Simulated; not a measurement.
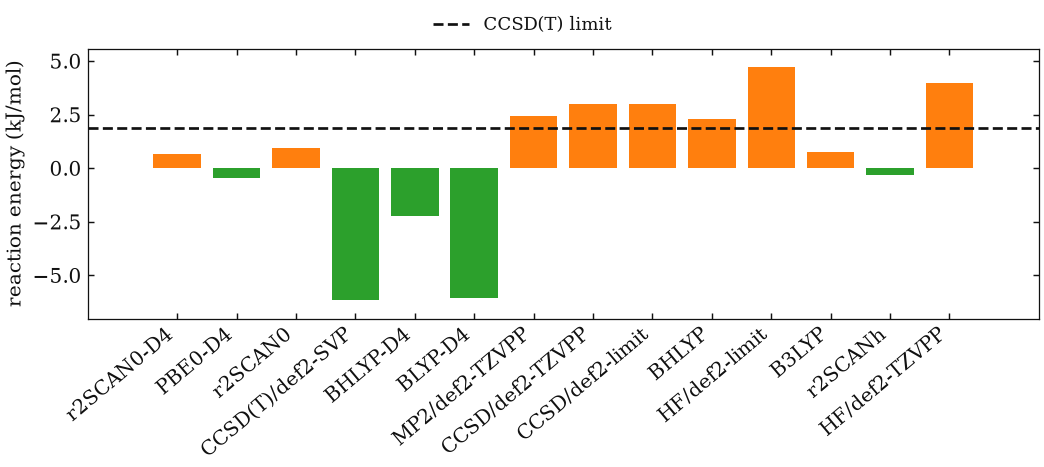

Electronic reaction energy of C₂H₉N₃ (NCNCN) + SbH₃O ([OH][SbH2]) → CH₆NOSb (NC[O][SbH2]) + CH₆N₂ (NCN) (SMILES in brackets) at several levels (functionals in def2-TZVPP unless a basis is named), isolated molecules at PBE0-D4 triple-zeta geometries, minima by their frequencies, no zero-point or thermal terms. The line is frozen-core CCSD(T) at the basis limit (MP2 extrapolated from triple and quadruple zeta, plus CCSD(T) less MP2 in a smaller set). No dispersion term is added to r2SCAN0, BHLYP, B3LYP and r2SCANh. The distance of CCSD(T)/def2-SVP, MP2/def2-TZVPP and CCSD/def2-TZVPP to the limit includes basis error. Core potentials past Kr.

> What range do the values span, the line included?

From −6.1 kJ/mol (CCSD(T)/def2-SVP) to 4.7 kJ/mol (HF/def2-limit).

> Give the values.

| level | kJ/mol | less CCSD(T) limit |
| --- | --- | --- |
| r2SCAN0-D4 | 0.7 | −1.2 |
| PBE0-D4 | −0.4 | −2.3 |
| r2SCAN0 | 1.0 | −0.9 |
| CCSD(T)/def2-SVP | −6.1 | −8.0 |
| BHLYP-D4 | −2.2 | −4.1 |
| BLYP-D4 | −6.1 | −7.9 |
| MP2/def2-TZVPP | 2.4 | 0.5 |
| CCSD/def2-TZVPP | 3.0 | 1.1 |
| CCSD/def2-limit | 3.0 | 1.1 |
| BHLYP | 2.3 | 0.4 |
| HF/def2-limit | 4.7 | 2.8 |
| B3LYP | 0.8 | −1.1 |
| r2SCANh | −0.3 | −2.2 |
| HF/def2-TZVPP | 4.0 | 2.1 |
| CCSD(T) limit | 1.9 | 0.0 |

Caveats: outer-core shells are correlated without core-valence functions, which makes the correlated values less sure; spin-orbit coupling is left out, and with Sb it can shift these values; one conformer of each flexible molecule.
